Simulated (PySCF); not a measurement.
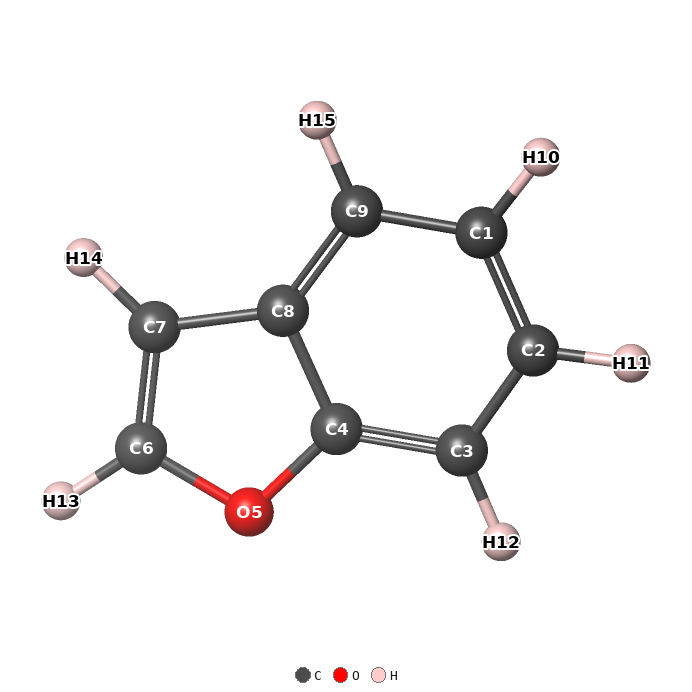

The computed structure is the end point of a GFN2-xTB optimisation. No frequency run is at hand to confirm it as a minimum. Electric field gradients from the ground-state density, PBE0/pcSseg-1 (PySCF 2.14.0), non-relativistic apart from any core potentials.

Give the largest field-gradient component, the quadrupole coupling constant and the asymmetry for 17O at O5 (Q = −25.6 mb), 2H at H10 (Q = 2.86 mb), 2H at H11 (Q = 2.86 mb).

```tsv
atom	V_zz (a.u.)	e²qQ/h (MHz)	η
O5	1.541	−9.27	0.27
H10	0.328	0.221	0.07
H11	0.329	0.221	0.07
```

Run time: the PBE0/pcSseg-1 NMR shielding run behind this (15 atoms in its input) took 19 s (wall time) on one thread (processor not recorded).
